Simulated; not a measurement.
# H-terminated Si(111) with 2 oxygen atoms in back bonds of a 2×2 cell: bands and core levels, part 2 of 3

Aim: core-level components, unfolded bands and work function of H-terminated Si(111) with 2 oxygen atoms in back bonds of a 2×2 cell.

DFT, PBE, plane-wave PAW, default files, scalar-relativistic.

So far: Starting point; Bands by layer.

## (2) Bands by layer (continued)

Peaks of A(k,E) at the labelled points: for each region the eleven nearest the zero at most, each over 6 % of that point's highest, less those above the energy where the solved bands run out; weight and spread sum the levels within three half widths or 0.3 eV, so near peaks share levels. Peaks of the spectral function, the first 40 of 132 rows:

| point | weight on | E (eV) | A (1/eV) | weight near the peak | rms spread of levels (eV) |
| --- | --- | --- | --- | --- | --- |
| K | total | -2.47 | 3.376 | 0.834 | 0.098 |
| K | total | -2.37 | 2.24 | 1.154 | 0.154 |
| K | total | -2.11 | 2.848 | 1.075 | 0.134 |
| K | total | -2.03 | 2.602 | 1.103 | 0.164 |
| K | total | -1.73 | 1.746 | 0.486 | 0.158 |
| K | total | -1.45 | 0.403 | 0.397 | 0.222 |
| K | total | -1.23 | 0.751 | 0.154 | 0.091 |
| K | total | -0.75 | 1.622 | 0.31 | 0.037 |
| K | total | 1.87 | 2.519 | 0.622 | 0.112 |
| K | total | 2.09 | 1.839 | 0.622 | 0.112 |
| K | total | 2.47 | 4.503 | 1.898 | 0.102 |
| K | top | -2.47 | 0.188 | 0.071 | 0.133 |
| K | top | -2.35 | 0.191 | 0.11 | 0.167 |
| K | top | -2.27 | 0.238 | 0.161 | 0.173 |
| K | top | -2.11 | 0.363 | 0.141 | 0.125 |
| K | top | -2.03 | 0.364 | 0.168 | 0.178 |
| K | top | -1.73 | 0.297 | 0.097 | 0.197 |
| K | top | -1.45 | 0.179 | 0.106 | 0.218 |
| K | top | -1.23 | 0.26 | 0.065 | 0.1 |
| K | top | -0.75 | 0.617 | 0.135 | 0.041 |
| K | top | 1.87 | 0.355 | 0.088 | 0.112 |
| K | top | 2.09 | 0.26 | 0.088 | 0.112 |
| K | middle | -2.47 | 1.877 | 0.458 | 0.095 |
| K | middle | -2.37 | 1.223 | 0.634 | 0.152 |
| K | middle | -2.13 | 1.515 | 0.575 | 0.136 |
| K | middle | -2.03 | 1.306 | 0.594 | 0.166 |
| K | middle | -1.73 | 0.982 | 0.27 | 0.136 |
| K | middle | -0.75 | 0.49 | 0.082 | 0.027 |
| K | middle | 1.87 | 1.617 | 0.36 | 0.106 |
| K | middle | 2.09 | 0.88 | 0.36 | 0.106 |
| K | middle | 2.47 | 2.308 | 0.96 | 0.099 |
| K | middle | 2.61 | 2.972 | 1.084 | 0.12 |
| K | middle | 2.73 | 2.063 | 1.084 | 0.12 |
| K | bottom | -2.93 | 0.384 | 0.089 | 0.095 |
| K | bottom | -2.77 | 0.324 | 0.204 | 0.196 |
| K | bottom | -2.47 | 0.834 | 0.19 | 0.088 |
| K | bottom | -2.37 | 0.514 | 0.237 | 0.142 |
| K | bottom | -2.13 | 0.434 | 0.167 | 0.138 |
| K | bottom | -2.05 | 0.385 | 0.115 | 0.072 |
| K | bottom | 1.87 | 0.229 | 0.067 | 0.114 |

The DOS has structure finer than the step of the table below, so its rows give means over 2 eV, whole bins alone (the curve runs from -22.4 to 4.93 eV). Peaks (eV: height): total -2.5: 20.6, 2.7: 20.7, 3.1: 20.6, 4.3: 31.2; Si 3p -2.5: 17.4, -1.3: 15.8, 4.0: 14.6, 4.3: 16.2; Si 3s -10.6: 5.53, -10.3: 5.98, -9.7: 6.86, -9.4: 7.94; O 2p -5.7: 2.39, -5.1: 2.67, -4.5: 2.37, -4.2: 4.27; H 1s -5.2: 1.38, -4.0: 2.99, -3.6: 2.91, -2.7: 1.93.

DOS against E, zero at the valence-band maximum; means over each step; values in states/eV/cell:

| E (eV) | total | Si 3p | Si 3s | O 2p | H 1s | O 2s |
| --- | --- | --- | --- | --- | --- | --- |
| -20 | 2.00 | 0.305 | 0.188 | 0.0251 | 0.00278 | 1.47 |
| -18 | 0 | 0 | 0 | 0 | 0 | 0 |
| -16 | 0 | 0 | 0 | 0 | 0 | 0 |
| -14 | 0 | 0 | 0 | 0 | 0 | 0 |
| -12 | 0.771 | 0.104 | 0.630 | 0.0148 | 0.0163 | 9.3e-4 |
| -10 | 7.76 | 1.80 | 5.06 | 0.536 | 0.283 | 0.0247 |
| -8 | 6.62 | 2.05 | 3.44 | 0.570 | 0.467 | 0.0323 |
| -6 | 9.22 | 4.16 | 2.83 | 1.16 | 0.894 | 0.0547 |
| -4 | 12.6 | 7.74 | 1.04 | 1.97 | 1.62 | 0.0345 |
| -2 | 15.9 | 13.6 | 0.606 | 0.549 | 0.841 | 0.0176 |
| 0 | 3.18 | 2.66 | 0.0841 | 0.283 | 0.0464 | 0.0136 |
| 2 | 10.7 | 6.05 | 2.45 | 0.129 | 0.371 | 0.0513 |

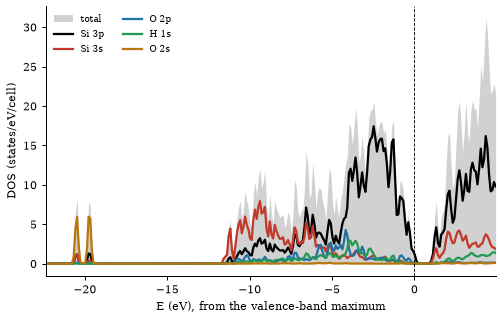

DOS, plotted against E.

This run's widths, added to any smearing of the DOS itself: Gaussian 0.35 eV, Lorentzian 0.1 eV plus 0.05 an eV of depth. The intensity by binding energy, zero at the valence-band maximum; values in % of the maximum within 13 eV:

| binding energy (eV) | 21.2 eV | 40.8 eV | 400 eV | 1486.7 eV | 8047.8 eV |
| --- | --- | --- | --- | --- | --- |
| 0.0 | 7.41 | 8.29 | 14.0 | 6.62 | 2.58 |
| 2.5 | 53.8 | 42.8 | 99.8 | 52.7 | 23.4 |
| 5.0 | 77.8 | 79.3 | 76.7 | 48.8 | 36.1 |
| 7.5 | 34.4 | 35.7 | 64.7 | 63.4 | 58.5 |
| 10.0 | 24.3 | 27.4 | 71.3 | 82.9 | 82.0 |
| 12.5 | - | 1.83 | 5.38 | 6.01 | 5.77 |
| 15.0 | - | 0.746 | 2.58 | 2.23 | 1.75 |
| 17.5 | - | 1.18 | 6.04 | 4.28 | 2.54 |
| 20.0 | - | 13.7 | 80.7 | 54.4 | 29.3 |

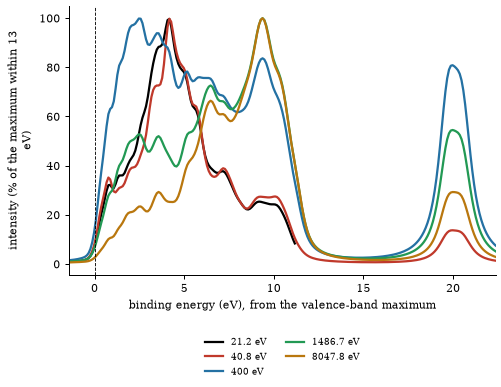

Intensity against binding energy.

Maxima picked by a test of local sharpness, so broad peaks and shoulders can be missing; peaks within 0.45 eV of a curve's cut are left out. Valence peaks, by row:

| photon energy (eV) | binding energy (eV) | height (% of the maximum within 13 eV) | main shell | its share (%) |
| --- | --- | --- | --- | --- |
| 21.2 | 9.199 | 25.39 | O 2p | 55.58 |
| 21.2 | 7.149 | 37.79 | O 2p | 62.7 |
| 21.2 | 4.149 | 100 | O 2p | 69.64 |
| 21.2 | 0.8492 | 32.4 | O 2p | 62.85 |
| 40.8 | 19.95 | 13.73 | O 2s | 87.84 |
| 40.8 | 7.199 | 38.98 | O 2p | 75.97 |
| 40.8 | 4.199 | 100 | O 2p | 87.41 |
| 40.8 | 0.7992 | 35.34 | O 2p | 73.65 |
| 400 | 19.95 | 80.92 | O 2s | 93.82 |
| 400 | 9.349 | 83.67 | Si 3s | 75.2 |
| 400 | 5.149 | 78.44 | Si 3p | 32.44 |
| 400 | 3.499 | 94.03 | Si 3p | 60.11 |
| 400 | 2.499 | 100 | Si 3p | 78.32 |
| 1487 | 19.95 | 54.52 | O 2s | 92.6 |
| 1487 | 9.349 | 100 | Si 3s | 92.09 |
| 1487 | 6.449 | 72.61 | Si 3s | 81.19 |
| 1487 | 3.549 | 52.04 | Si 3p | 48.1 |
| 1487 | 2.499 | 52.85 | Si 3p | 66.38 |
| 8048 | 20 | 29.29 | O 2s | 88.85 |
| 8048 | 9.349 | 100 | Si 3s | 98.11 |
| 8048 | 6.499 | 66.43 | Si 3s | 95.65 |
| 8048 | 3.599 | 29.31 | Si 3s | 80.07 |
| 8048 | 2.549 | 23.48 | Si 3s | 68.46 |

From the valence-band maximum. Table of planar mean, electrostatic potential by z:

| z (Å) | planar mean, electrostatic potential (eV) |
| --- | --- |
| 0.0 | 4.90 |
| 2.5 | 4.68 |
| 5.0 | 4.68 |
| 7.5 | 1.85 |
| 10.0 | -0.0137 |
| 12.5 | -8.50 |
| 15.0 | -10.3 |
| 17.5 | 3.95 |
| 20.0 | 5.09 |
| 22.5 | 5.09 |

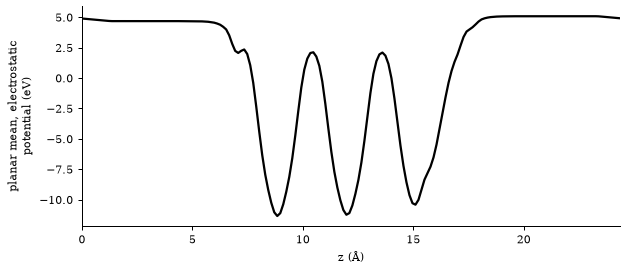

Planar mean, electrostatic potential against z.

The intensity has structure finer than the step of the table below, so its rows give means over 2 eV, whole bins alone (the curve runs from -22.4 to 1.43 eV). Peaks (eV: height): Si K-beta -2.3: 100.0; Si K-beta, E along x -2.2: 104; Si K-beta, E along y -2.2: 103; Si K-beta, E along z -2.6: 104; Si L2,3 -9.4: 99.9, -6.5: 65.1.

Shapes are the site's partial DOS without matrix elements, which overweights lines from ligand s bands. Intensity against emission energy less the core level's binding energy, zero at the valence-band maximum; means over each step; 7 of 9 lines; values in % of the unpolarised maximum:

| emission energy less the core level's binding energy (eV) | Si K-beta | Si K-beta, E along x | Si K-beta, E along y | Si K-beta, E along z | Si L2,3 | O K | O K, E along x |
| --- | --- | --- | --- | --- | --- | --- | --- |
| -20 | 1.53 | 1.46 | 1.77 | 1.35 | 2.46 | 0.796 | 0.456 |
| -18 | 0.620 | 0.580 | 0.711 | 0.570 | 0.685 | 0.323 | 0.264 |
| -16 | 0.545 | 0.543 | 0.559 | 0.532 | 0.784 | 0.372 | 0.367 |
| -14 | 0.864 | 0.878 | 0.873 | 0.840 | 1.70 | 0.685 | 0.700 |
| -12 | 2.74 | 2.86 | 2.81 | 2.57 | 15.1 | 3.21 | 3.36 |
| -10 | 12.0 | 12.9 | 12.7 | 10.4 | 78.9 | 18.6 | 19.5 |
| -8 | 17.4 | 18.3 | 18.2 | 15.7 | 63.1 | 23.2 | 25.5 |
| -6 | 30.0 | 26.9 | 25.7 | 37.3 | 49.8 | 47.2 | 42.9 |
| -4 | 57.5 | 53.5 | 53.3 | 65.8 | 20.8 | 74.6 | 73.2 |
| -2 | 89.6 | 91.1 | 89.5 | 88.3 | 11.9 | 26.7 | 29.0 |
| 0 | 25.2 | 29.7 | 29.6 | 16.2 | 2.03 | 12.0 | 13.8 |

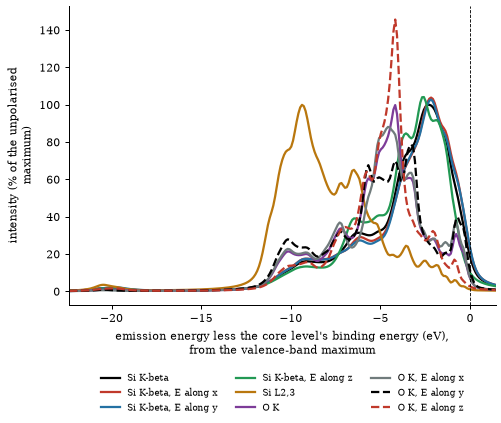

Intensity, plotted against emission energy less the core level's binding energy.

Window up to 4.9 eV. Shell moments, by row:

| element | shell | occupied states an atom | centre of occupied part (eV) | rms width of occupied part (eV) | centre up to the window's top (eV) | rms width up to the window's top (eV) |
| --- | --- | --- | --- | --- | --- | --- |
| H | 1s | 1.043 | -4.842 | 2.354 | -2.603 | 4.276 |
| O | 2s | 1.645 | -18.53 | 4.593 | -17 | 7.127 |
| O | 2p | 5.106 | -5.178 | 2.712 | -4.79 | 3.182 |
| Si | 3s | 1.157 | -8.031 | 2.792 | -5.033 | 5.522 |
| Si | 3p | 2.703 | -3.85 | 2.957 | -1.289 | 4.248 |

Table of broadened DOS, unweighted empty DOS by E, zero at the valence-band maximum; read off at these points:

| E (eV) | broadened DOS, unweighted empty DOS (states/eV/cell) |
| --- | --- |
| -0.97 | 0 |
| -0.67 | 0 |
| -0.37 | 0 |
| -0.07 | 0 |
| 0.03 | 0 |
| 0.23 | 3.5e-4 |
| 0.63 | 0.0921 |
| 0.93 | 1.18 |
| 1.23 | 4.04 |
| 1.53 | 5.86 |
| 1.83 | 9.58 |
| 2.13 | 13.0 |
| 2.43 | 14.1 |
| 2.73 | 17.0 |
| 3.13 | 17.6 |
| 3.43 | 18.6 |
| 3.73 | 20.0 |
| 4.03 | 23.2 |
| 4.33 | 26.3 |

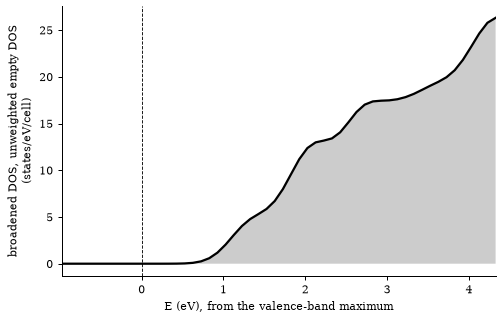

Broadened DOS, unweighted empty DOS, plotted against E.

Recipe: projected DOS times atomic cross section and asymmetry factor (unpolarised light, 90° from the beam), occupied states only, Fermi edge at 20 K, a Lorentzian width of 0.1 eV growing by 0.05 eV per eV of binding energy, and a resolution of 0.35 eV. Each atom is damped by exp[−depth/(λ cos θ)], θ = 45° from the normal, λ from the universal curve. Curves are cut 10 eV under the photon energy, above any shell that the free atom's threshold puts out of reach, or at the lower edge of the window: 11.2 eV at 21.2 eV, 22.4 eV at 40.8 eV, 22.4 eV at 400 eV, 22.4 eV at 1486.7 eV and 22.4 eV at 8047.8 eV. Matrix elements of the solid and inelastic losses aren't modelled, nor non-dipole terms, which matter above 3 keV.

Share of each shell in the spectrum's area (%), by photon energy:

| shell | 21.2 eV | 40.8 eV | 400 eV | 1486.7 eV | 8047.8 eV |
| --- | --- | --- | --- | --- | --- |
| H 1s | 26.7 | 6.2 | 0.4 | 0.1 | 0.0 |
| O 2s | 0.0 | 6.3 | 20.0 | 17.2 | 11.6 |
| O 2p | 58.0 | 69.9 | 12.7 | 2.7 | 0.3 |
| Si 3s | 4.8 | 7.5 | 32.7 | 60.5 | 83.2 |
| Si 3p | 10.4 | 10.1 | 34.3 | 19.4 | 4.8 |

Cross sections used, in Mb an electron:

| shell | 21.2 eV | 40.8 eV | 400 eV | 1486.7 eV | 8047.8 eV |
| --- | --- | --- | --- | --- | --- |
| H 1s | 1.9 | 0.29 | 2.4e-4 | 3.0e-6 | 9.6e-9 |
| O 2s | - | 0.40 | 0.023 | 9.4e-4 | 7.3e-6 |
| O 2p | 2.7 | 1.6 | 0.0053 | 6.3e-5 | 9.4e-8 |
| Si 3s | 0.13 | 0.19 | 0.0078 | 5.3e-4 | 7.1e-6 |
| Si 3p | 0.15 | 0.14 | 0.0038 | 8.8e-5 | 2.4e-7 |

Regions along c: top from 15.5 to 21.6 Å, middle from 10.2 to 14.5 Å, bottom from 3.0 to 9.1 Å. The top region's edge passes close to a layer, so the weights are only a guide.

The largest force component on a free atom is 0.020 eV/Å, so the atoms are at rest for these settings too.

The run (SCF, states at listed k-points, fields at the nuclei and DOS, PBE, Si12H4O, 34 atoms, k-mesh 3×3×1, cutoff 420 eV) took 2.9 min on 4 threads of Intel Xeon at 2.80GHz (Skylake/Cascade Lake), shared host.

(Continued in part 3 of 3.)

[Hosts, paths, dates, database ids (printed as entryN), source tags and the programs' standing remarks are cut or masked in the printed files.]

[Maps of the electrostatic potential energy from the program leave out the sawtooth potential of an applied field or a dipole correction, so their vacuum need not be flat; work functions include it.]
